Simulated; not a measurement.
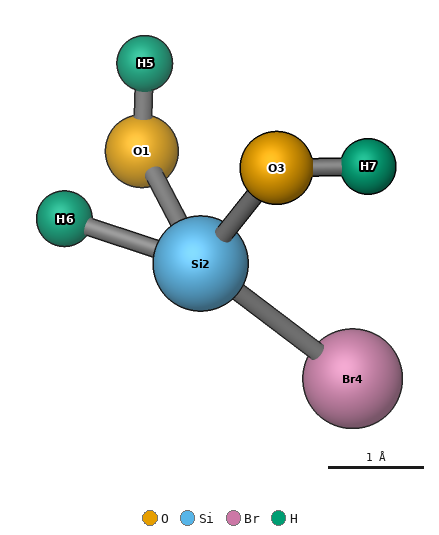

**Figure 1.** The starting structure (ball-and-stick view, seen at a tilt; atoms are numbered from 1 in the order of the input). Bond lengths as drawn: Br–Si 2.26 Å, H–O 0.96 to 0.97 Å, H–Si 1.61 Å and O–Si 1.66 to 1.87 Å.

Molecular dynamics, with input and output: SiH3BrO2 (part 1 of 3)

System: SiH3BrO2.
Method: RKS PBE0/def2-SVP.

It belongs to a series of runs on one base structure; here: dynamics from the highest image of the converged band. Figures and captions count atoms from 1; the log counts them from 0 in places.

## Input
```yaml
crystal:
  periodic: [false, false, false]
  atoms:
    - { symbol: O, position_ang: [-0.081195, 1.42757, -0.011187] }
    - { symbol: Si, position_ang: [0.118416, -0.308509, 0.659778] }
    - { symbol: O, position_ang: [0.73898, -1.135403, -0.64174] }
    - { symbol: Br, position_ang: [-1.988095, -1.068545, 0.92475] }
    - { symbol: H, position_ang: [0.427181, 1.556595, -0.831228] }
    - { symbol: H, position_ang: [0.719256, 1.149866, 0.994072] }
    - { symbol: H, position_ang: [0.126656, -1.689573, -1.140246] }
basis:
  gaussian: { orbitals: def2-SVP }
hamiltonian:
  xc: pbe0
md:
  timestep: 0.5
  n_steps: 200
  ensemble: nve
  temperature: 100.0
  initial_velocities: maxwell_boltzmann
  seed: 9897
```

Run as:
```bash
dft run input.yaml --threads 2 --pin off --max-ram 3072MiB --backend cpu --events-out ev --progress --plain --runs-dir out
```

## Output
```
Engine: dft, x86_64-unknown-linux-gnu
Functional definition: PBE0
  parameter a = 0.25
  parameter kappa = 0.804
  parameter beta = 0.06672455060314922
  exchange = (1 - a)*pbe_x(kappa = kappa, mu = beta*pi^2/3) + a*exact_x
  correlation = pbe_c(beta = beta)
947 factors; integrals over basis functions are off by at most 3.2e-4 eV
mean field evaluation 1: about -82030.7307 eV, gradient 6.2e1 eV
mean field evaluation 2: about -82013.3108 eV, gradient 1.1e2 eV
mean field evaluation 4: about -82037.2983 eV, gradient 8.1e0 eV
mean field evaluation 8: about -82037.4268 eV, gradient 3.4e-1 eV
mean field evaluation 16: about -82037.4270 eV, gradient 3.9e-5 eV
mean field -82037.42697217 eV, -3014.8198342622 hartree, gradient 3.9e-5 eV, S^2 0.000000; 0 other end points of the search recorded, 0 dependent functions left out
the calculation of the forces begins
reference -82037.42699522 eV, -3014.8198351093 hartree; 34, 34 occupied and 59, 59 virtual orbitals, 947 factors
md step     0: t =     0.00 fs  T =   100.0 K  F+E_penalty+E_count = -82037.42697217 eV  E_kin = 0.064630 eV  conserved = -82037.36234218 eV  (26 SCF iters)
these checks for a lower state are left out or cut short: starts, cluster_reference, orbital_swaps, neighbouring_geometries, increment
947 factors; integrals over basis functions are off by at most 3.2e-4 eV
mean field -82037.42367360 eV, -3014.8197130418 hartree, gradient 3.3e-5 eV, S^2 0.000000; 0 other end points of the search recorded, 0 dependent functions left out
the calculation of the forces begins
reference -82037.42369659 eV, -3014.8197138869 hartree; 34, 34 occupied and 59, 59 virtual orbitals, 947 factors
md step     1: t =     0.50 fs  T =    95.0 K  F+E_penalty+E_count = -82037.42367360 eV  E_kin = 0.061418 eV  conserved = -82037.36225602 eV  (27 SCF iters)
[... from here on the SCF iterations and repeated set-up lines of each step are left out, up to the last step ...]
md step     2: t =     1.00 fs  T =    82.6 K  F+E_penalty+E_count = -82037.41535081 eV  E_kin = 0.053372 eV  conserved = -82037.36197836 eV  (27 SCF iters)
md step     3: t =     1.50 fs  T =    69.2 K  F+E_penalty+E_count = -82037.40635300 eV  E_kin = 0.044700 eV  conserved = -82037.36165330 eV  (28 SCF iters)
md step     4: t =     2.00 fs  T =    62.2 K  F+E_penalty+E_count = -82037.40167912 eV  E_kin = 0.040200 eV  conserved = -82037.36147932 eV  (25 SCF iters)
md step     5: t =     2.50 fs  T =    65.6 K  F+E_penalty+E_count = -82037.40399293 eV  E_kin = 0.042428 eV  conserved = -82037.36156489 eV  (24 SCF iters)
md step     6: t =     3.00 fs  T =    77.6 K  F+E_penalty+E_count = -82037.41201058 eV  E_kin = 0.050170 eV  conserved = -82037.36184018 eV  (28 SCF iters)
md step     7: t =     3.50 fs  T =    91.9 K  F+E_penalty+E_count = -82037.42153424 eV  E_kin = 0.059419 eV  conserved = -82037.36211561 eV  (27 SCF iters)
md step     8: t =     4.00 fs  T =   102.2 K  F+E_penalty+E_count = -82037.42829135 eV  E_kin = 0.066066 eV  conserved = -82037.36222534 eV  (27 SCF iters)
md step     9: t =     4.50 fs  T =   105.8 K  F+E_penalty+E_count = -82037.43048569 eV  E_kin = 0.068364 eV  conserved = -82037.36212128 eV  (27 SCF iters)
md step    10: t =     5.00 fs  T =   104.8 K  F+E_penalty+E_count = -82037.42961332 eV  E_kin = 0.067745 eV  conserved = -82037.36186805 eV  (27 SCF iters)
md step    11: t =     5.50 fs  T =   105.2 K  F+E_penalty+E_count = -82037.42954859 eV  E_kin = 0.067970 eV  conserved = -82037.36157902 eV  (27 SCF iters)
md step    12: t =     6.00 fs  T =   113.6 K  F+E_penalty+E_count = -82037.43479968 eV  E_kin = 0.073440 eV  conserved = -82037.36135972 eV  (27 SCF iters)
md step    13: t =     6.50 fs  T =   135.5 K  F+E_penalty+E_count = -82037.44883701 eV  E_kin = 0.087560 eV  conserved = -82037.36127664 eV  (26 SCF iters)
md step    14: t =     7.00 fs  T =   172.8 K  F+E_penalty+E_count = -82037.47302730 eV  E_kin = 0.111680 eV  conserved = -82037.36134755 eV  (27 SCF iters)
md step    15: t =     7.50 fs  T =   224.1 K  F+E_penalty+E_count = -82037.50636426 eV  E_kin = 0.144821 eV  conserved = -82037.36154316 eV  (27 SCF iters)
md step    16: t =     8.00 fs  T =   285.0 K  F+E_penalty+E_count = -82037.54598507 eV  E_kin = 0.184187 eV  conserved = -82037.36179764 eV  (27 SCF iters)
md step    17: t =     8.50 fs  T =   350.1 K  F+E_penalty+E_count = -82037.58829017 eV  E_kin = 0.226254 eV  conserved = -82037.36203569 eV  (27 SCF iters)
md step    18: t =     9.00 fs  T =   414.7 K  F+E_penalty+E_count = -82037.63021122 eV  E_kin = 0.267990 eV  conserved = -82037.36222170 eV  (26 SCF iters)
md step    19: t =     9.50 fs  T =   475.7 K  F+E_penalty+E_count = -82037.66985890 eV  E_kin = 0.307452 eV  conserved = -82037.36240677 eV  (26 SCF iters)
md step    20: t =    10.00 fs  T =   531.0 K  F+E_penalty+E_count = -82037.70587923 eV  E_kin = 0.343180 eV  conserved = -82037.36269968 eV  (26 SCF iters)
md step    21: t =    10.50 fs  T =   577.0 K  F+E_penalty+E_count = -82037.73600847 eV  E_kin = 0.372914 eV  conserved = -82037.36309485 eV  (25 SCF iters)
md step    22: t =    11.00 fs  T =   609.7 K  F+E_penalty+E_count = -82037.75728326 eV  E_kin = 0.394019 eV  conserved = -82037.36326399 eV  (26 SCF iters)
md step    23: t =    11.50 fs  T =   631.0 K  F+E_penalty+E_count = -82037.77053855 eV  E_kin = 0.407844 eV  conserved = -82037.36269410 eV  (26 SCF iters)
md step    24: t =    12.00 fs  T =   658.0 K  F+E_penalty+E_count = -82037.78671717 eV  E_kin = 0.425290 eV  conserved = -82037.36142687 eV  (25 SCF iters)
md step    25: t =    12.50 fs  T =   718.5 K  F+E_penalty+E_count = -82037.82494084 eV  E_kin = 0.464345 eV  conserved = -82037.36059552 eV  (25 SCF iters)
md step    26: t =    13.00 fs  T =   827.9 K  F+E_penalty+E_count = -82037.89643205 eV  E_kin = 0.535043 eV  conserved = -82037.36138947 eV  (25 SCF iters)
md step    27: t =    13.50 fs  T =   967.9 K  F+E_penalty+E_count = -82037.98898075 eV  E_kin = 0.625574 eV  conserved = -82037.36340669 eV  (25 SCF iters)
md step    28: t =    14.00 fs  T =  1095.4 K  F+E_penalty+E_count = -82038.07301636 eV  E_kin = 0.707948 eV  conserved = -82037.36506833 eV  (25 SCF iters)
md step    29: t =    14.50 fs  T =  1173.2 K  F+E_penalty+E_count = -82038.12365691 eV  E_kin = 0.758238 eV  conserved = -82037.36541910 eV  (25 SCF iters)
md step    30: t =    15.00 fs  T =  1191.7 K  F+E_penalty+E_count = -82038.13487534 eV  E_kin = 0.770193 eV  conserved = -82037.36468202 eV  (26 SCF iters)
md step    31: t =    15.50 fs  T =  1166.1 K  F+E_penalty+E_count = -82038.11717284 eV  E_kin = 0.753625 eV  conserved = -82037.36354753 eV  (26 SCF iters)
md step    32: t =    16.00 fs  T =  1122.1 K  F+E_penalty+E_count = -82038.08776523 eV  E_kin = 0.725233 eV  conserved = -82037.36253218 eV  (26 SCF iters)
md step    33: t =    16.50 fs  T =  1084.4 K  F+E_penalty+E_count = -82038.06266296 eV  E_kin = 0.700834 eV  conserved = -82037.36182938 eV  (26 SCF iters)
md step    34: t =    17.00 fs  T =  1070.6 K  F+E_penalty+E_count = -82038.05336275 eV  E_kin = 0.691941 eV  conserved = -82037.36142172 eV  (26 SCF iters)
md step    35: t =    17.50 fs  T =  1091.6 K  F+E_penalty+E_count = -82038.06676963 eV  E_kin = 0.705530 eV  conserved = -82037.36124000 eV  (26 SCF iters)
md step    36: t =    18.00 fs  T =  1152.3 K  F+E_penalty+E_count = -82038.10599479 eV  E_kin = 0.744700 eV  conserved = -82037.36129432 eV  (26 SCF iters)
md step    37: t =    18.50 fs  T =  1250.7 K  F+E_penalty+E_count = -82038.17005362 eV  E_kin = 0.808323 eV  conserved = -82037.36173045 eV  (26 SCF iters)
md step    38: t =    19.00 fs  T =  1375.5 K  F+E_penalty+E_count = -82038.25169958 eV  E_kin = 0.888957 eV  conserved = -82037.36274259 eV  (25 SCF iters)
md step    39: t =    19.50 fs  T =  1501.7 K  F+E_penalty+E_count = -82038.33484598 eV  E_kin = 0.970539 eV  conserved = -82037.36430661 eV  (25 SCF iters)
md step    40: t =    20.00 fs  T =  1593.3 K  F+E_penalty+E_count = -82038.39559873 eV  E_kin = 1.029759 eV  conserved = -82037.36584003 eV  (26 SCF iters)
md step    41: t =    20.50 fs  T =  1617.7 K  F+E_penalty+E_count = -82038.41164816 eV  E_kin = 1.045515 eV  conserved = -82037.36613285 eV  (26 SCF iters)
md step    42: t =    21.00 fs  T =  1571.8 K  F+E_penalty+E_count = -82038.38003361 eV  E_kin = 1.015865 eV  conserved = -82037.36416880 eV  (26 SCF iters)
md step    43: t =    21.50 fs  T =  1500.0 K  F+E_penalty+E_count = -82038.33027825 eV  E_kin = 0.969423 eV  conserved = -82037.36085521 eV  (25 SCF iters)
md step    44: t =    22.00 fs  T =  1470.5 K  F+E_penalty+E_count = -82038.30962313 eV  E_kin = 0.950395 eV  conserved = -82037.35922810 eV  (25 SCF iters)
md step    45: t =    22.50 fs  T =  1516.3 K  F+E_penalty+E_count = -82038.34091992 eV  E_kin = 0.979961 eV  conserved = -82037.36095867 eV  (25 SCF iters)
md step    46: t =    23.00 fs  T =  1603.2 K  F+E_penalty+E_count = -82038.40016198 eV  E_kin = 1.036156 eV  conserved = -82037.36400624 eV  (25 SCF iters)
md step    47: t =    23.50 fs  T =  1667.7 K  F+E_penalty+E_count = -82038.44348369 eV  E_kin = 1.077848 eV  conserved = -82037.36563566 eV  (25 SCF iters)
md step    48: t =    24.00 fs  T =  1671.5 K  F+E_penalty+E_count = -82038.44559102 eV  E_kin = 1.080273 eV  conserved = -82037.36531835 eV  (25 SCF iters)
md step    49: t =    24.50 fs  T =  1617.7 K  F+E_penalty+E_count = -82038.40954933 eV  E_kin = 1.045526 eV  conserved = -82037.36402305 eV  (26 SCF iters)
md step    50: t =    25.00 fs  T =  1534.2 K  F+E_penalty+E_count = -82038.35421300 eV  E_kin = 0.991535 eV  conserved = -82037.36267792 eV  (26 SCF iters)
md step    51: t =    25.50 fs  T =  1452.5 K  F+E_penalty+E_count = -82038.30041534 eV  E_kin = 0.938742 eV  conserved = -82037.36167354 eV  (26 SCF iters)
md step    52: t =    26.00 fs  T =  1397.7 K  F+E_penalty+E_count = -82038.26437627 eV  E_kin = 0.903332 eV  conserved = -82037.36104460 eV  (26 SCF iters)
md step    53: t =    26.50 fs  T =  1385.9 K  F+E_penalty+E_count = -82038.25648683 eV  E_kin = 0.895731 eV  conserved = -82037.36075571 eV  (26 SCF iters)
md step    54: t =    27.00 fs  T =  1424.3 K  F+E_penalty+E_count = -82038.28140349 eV  E_kin = 0.920525 eV  conserved = -82037.36087855 eV  (25 SCF iters)
md step    55: t =    27.50 fs  T =  1508.9 K  F+E_penalty+E_count = -82038.33682760 eV  E_kin = 0.975228 eV  conserved = -82037.36159914 eV  (25 SCF iters)
md step    56: t =    28.00 fs  T =  1621.3 K  F+E_penalty+E_count = -82038.41091545 eV  E_kin = 1.047871 eV  conserved = -82037.36304424 eV  (25 SCF iters)
md step    57: t =    28.50 fs  T =  1726.8 K  F+E_penalty+E_count = -82038.48100496 eV  E_kin = 1.116031 eV  conserved = -82037.36497441 eV  (25 SCF iters)
md step    58: t =    29.00 fs  T =  1782.0 K  F+E_penalty+E_count = -82038.51818323 eV  E_kin = 1.151682 eV  conserved = -82037.36650124 eV  (25 SCF iters)
md step    59: t =    29.50 fs  T =  1756.5 K  F+E_penalty+E_count = -82038.50142242 eV  E_kin = 1.135222 eV  conserved = -82037.36620068 eV  (25 SCF iters)
md step    60: t =    30.00 fs  T =  1663.0 K  F+E_penalty+E_count = -82038.43814859 eV  E_kin = 1.074823 eV  conserved = -82037.36332547 eV  (25 SCF iters)
md step    61: t =    30.50 fs  T =  1567.1 K  F+E_penalty+E_count = -82038.37254957 eV  E_kin = 1.012837 eV  conserved = -82037.35971300 eV  (26 SCF iters)
md step    62: t =    31.00 fs  T =  1544.5 K  F+E_penalty+E_count = -82038.35714139 eV  E_kin = 0.998202 eV  conserved = -82037.35893900 eV  (25 SCF iters)
md step    63: t =    31.50 fs  T =  1611.5 K  F+E_penalty+E_count = -82038.40322465 eV  E_kin = 1.041499 eV  conserved = -82037.36172576 eV  (25 SCF iters)
md step    64: t =    32.00 fs  T =  1711.2 K  F+E_penalty+E_count = -82038.47092798 eV  E_kin = 1.105968 eV  conserved = -82037.36495963 eV  (25 SCF iters)
md step    65: t =    32.50 fs  T =  1772.1 K  F+E_penalty+E_count = -82038.51144560 eV  E_kin = 1.145331 eV  conserved = -82037.36611462 eV  (25 SCF iters)
md step    66: t =    33.00 fs  T =  1762.4 K  F+E_penalty+E_count = -82038.50438142 eV  E_kin = 1.139055 eV  conserved = -82037.36532608 eV  (25 SCF iters)
md step    67: t =    33.50 fs  T =  1694.3 K  F+E_penalty+E_count = -82038.45884159 eV  E_kin = 1.095033 eV  conserved = -82037.36380875 eV  (26 SCF iters)
md step    68: t =    34.00 fs  T =  1600.5 K  F+E_penalty+E_count = -82038.39680344 eV  E_kin = 1.034399 eV  conserved = -82037.36240475 eV  (26 SCF iters)
md step    69: t =    34.50 fs  T =  1514.2 K  F+E_penalty+E_count = -82038.33998968 eV  E_kin = 0.978603 eV  conserved = -82037.36138691 eV  (26 SCF iters)
md step    70: t =    35.00 fs  T =  1460.6 K  F+E_penalty+E_count = -82038.30476123 eV  E_kin = 0.943996 eV  conserved = -82037.36076484 eV  (26 SCF iters)
md step    71: t =    35.50 fs  T =  1455.4 K  F+E_penalty+E_count = -82038.30120672 eV  E_kin = 0.940643 eV  conserved = -82037.36056359 eV  (27 SCF iters)
md step    72: t =    36.00 fs  T =  1503.1 K  F+E_penalty+E_count = -82038.33238151 eV  E_kin = 0.971457 eV  conserved = -82037.36092424 eV  (25 SCF iters)
md step    73: t =    36.50 fs  T =  1594.0 K  F+E_penalty+E_count = -82038.39218904 eV  E_kin = 1.030177 eV  conserved = -82037.36201244 eV  (25 SCF iters)
md step    74: t =    37.00 fs  T =  1701.2 K  F+E_penalty+E_count = -82038.46328359 eV  E_kin = 1.099496 eV  conserved = -82037.36378805 eV  (25 SCF iters)
md step    75: t =    37.50 fs  T =  1783.6 K  F+E_penalty+E_count = -82038.51847466 eV  E_kin = 1.152751 eV  conserved = -82037.36572413 eV  (25 SCF iters)
md step    76: t =    38.00 fs  T =  1799.5 K  F+E_penalty+E_count = -82038.52967090 eV  E_kin = 1.163023 eV  conserved = -82037.36664824 eV  (25 SCF iters)
md step    77: t =    38.50 fs  T =  1733.9 K  F+E_penalty+E_count = -82038.48583907 eV  E_kin = 1.120622 eV  conserved = -82037.36521740 eV  (25 SCF iters)
md step    78: t =    39.00 fs  T =  1624.2 K  F+E_penalty+E_count = -82038.41129909 eV  E_kin = 1.049689 eV  conserved = -82037.36161002 eV  (25 SCF iters)
md step    79: t =    39.50 fs  T =  1549.2 K  F+E_penalty+E_count = -82038.36009189 eV  E_kin = 1.001276 eV  conserved = -82037.35881565 eV  (25 SCF iters)
md step    80: t =    40.00 fs  T =  1566.9 K  F+E_penalty+E_count = -82038.37251241 eV  E_kin = 1.012717 eV  conserved = -82037.35979575 eV  (25 SCF iters)
md step    81: t =    40.50 fs  T =  1657.9 K  F+E_penalty+E_count = -82038.43481134 eV  E_kin = 1.071501 eV  conserved = -82037.36331069 eV  (25 SCF iters)
md step    82: t =    41.00 fs  T =  1748.1 K  F+E_penalty+E_count = -82038.49567815 eV  E_kin = 1.129805 eV  conserved = -82037.36587311 eV  (26 SCF iters)
md step    83: t =    41.50 fs  T =  1777.4 K  F+E_penalty+E_count = -82038.51485868 eV  E_kin = 1.148760 eV  conserved = -82037.36609897 eV  (25 SCF iters)
md step    84: t =    42.00 fs  T =  1734.2 K  F+E_penalty+E_count = -82038.48564787 eV  E_kin = 1.120800 eV  conserved = -82037.36484752 eV  (25 SCF iters)
md step    85: t =    42.50 fs  T =  1642.6 K  F+E_penalty+E_count = -82038.42490136 eV  E_kin = 1.061616 eV  conserved = -82037.36328572 eV  (26 SCF iters)
md step    86: t =    43.00 fs  T =  1538.1 K  F+E_penalty+E_count = -82038.35605458 eV  E_kin = 0.994056 eV  conserved = -82037.36199872 eV  (26 SCF iters)
md step    87: t =    43.50 fs  T =  1451.8 K  F+E_penalty+E_count = -82038.29944039 eV  E_kin = 0.938328 eV  conserved = -82037.36111279 eV  (26 SCF iters)
md step    88: t =    44.00 fs  T =  1406.1 K  F+E_penalty+E_count = -82038.26941908 eV  E_kin = 0.908786 eV  conserved = -82037.36063326 eV  (26 SCF iters)
md step    89: t =    44.50 fs  T =  1412.7 K  F+E_penalty+E_count = -82038.27369031 eV  E_kin = 0.913046 eV  conserved = -82037.36064469 eV  (26 SCF iters)
md step    90: t =    45.00 fs  T =  1470.7 K  F+E_penalty+E_count = -82038.31181199 eV  E_kin = 0.950504 eV  conserved = -82037.36130778 eV  (25 SCF iters)
md step    91: t =    45.50 fs  T =  1563.1 K  F+E_penalty+E_count = -82038.37294204 eV  E_kin = 1.010243 eV  conserved = -82037.36269863 eV  (25 SCF iters)
md step    92: t =    46.00 fs  T =  1656.6 K  F+E_penalty+E_count = -82038.43520704 eV  E_kin = 1.070629 eV  conserved = -82037.36457816 eV  (26 SCF iters)
md step    93: t =    46.50 fs  T =  1708.1 K  F+E_penalty+E_count = -82038.47011618 eV  E_kin = 1.103931 eV  conserved = -82037.36618543 eV  (25 SCF iters)
md step    94: t =    47.00 fs  T =  1684.2 K  F+E_penalty+E_count = -82038.45479725 eV  E_kin = 1.088528 eV  conserved = -82037.36626909 eV  (25 SCF iters)
md step    95: t =    47.50 fs  T =  1588.2 K  F+E_penalty+E_count = -82038.39042460 eV  E_kin = 1.026479 eV  conserved = -82037.36394525 eV  (25 SCF iters)
md step    96: t =    48.00 fs  T =  1474.0 K  F+E_penalty+E_count = -82038.31309108 eV  E_kin = 0.952674 eV  conserved = -82037.36041676 eV  (25 SCF iters)
md step    97: t =    48.50 fs  T =  1416.3 K  F+E_penalty+E_count = -82038.27427506 eV  E_kin = 0.915338 eV  conserved = -82037.35893740 eV  (25 SCF iters)
md step    98: t =    49.00 fs  T =  1445.5 K  F+E_penalty+E_count = -82038.29525870 eV  E_kin = 0.934257 eV  conserved = -82037.36100127 eV  (25 SCF iters)
md step    99: t =    49.50 fs  T =  1520.4 K  F+E_penalty+E_count = -82038.34687952 eV  E_kin = 0.982638 eV  conserved = -82037.36424142 eV  (25 SCF iters)
md step   100: t =    50.00 fs  T =  1571.2 K  F+E_penalty+E_count = -82038.38132098 eV  E_kin = 1.015436 eV  conserved = -82037.36588534 eV  (25 SCF iters)
md step   101: t =    50.50 fs  T =  1557.0 K  F+E_penalty+E_count = -82038.37185082 eV  E_kin = 1.006309 eV  conserved = -82037.36554141 eV  (25 SCF iters)
md step   102: t =    51.00 fs  T =  1480.6 K  F+E_penalty+E_count = -82038.32116026 eV  E_kin = 0.956930 eV  conserved = -82037.36423064 eV  (25 SCF iters)
md step   103: t =    51.50 fs  T =  1369.6 K  F+E_penalty+E_count = -82038.24801076 eV  E_kin = 0.885170 eV  conserved = -82037.36284119 eV  (26 SCF iters)
md step   104: t =    52.00 fs  T =  1256.5 K  F+E_penalty+E_count = -82038.17383107 eV  E_kin = 0.812105 eV  conserved = -82037.36172592 eV  (26 SCF iters)
md step   105: t =    52.50 fs  T =  1169.1 K  F+E_penalty+E_count = -82038.11652330 eV  E_kin = 0.755575 eV  conserved = -82037.36094845 eV  (26 SCF iters)
md step   106: t =    53.00 fs  T =  1126.7 K  F+E_penalty+E_count = -82038.08872062 eV  E_kin = 0.728158 eV  conserved = -82037.36056240 eV  (26 SCF iters)
```

The PBE0/def2-SVP dynamics run behind this (7 atoms in its input) needed 3.2 min (wall time) on 2 threads of Intel Xeon 6975P-C (Granite Rapids), with a peak memory of 0.23 GiB. The host was shared, so the time is rough. The program was a development build.
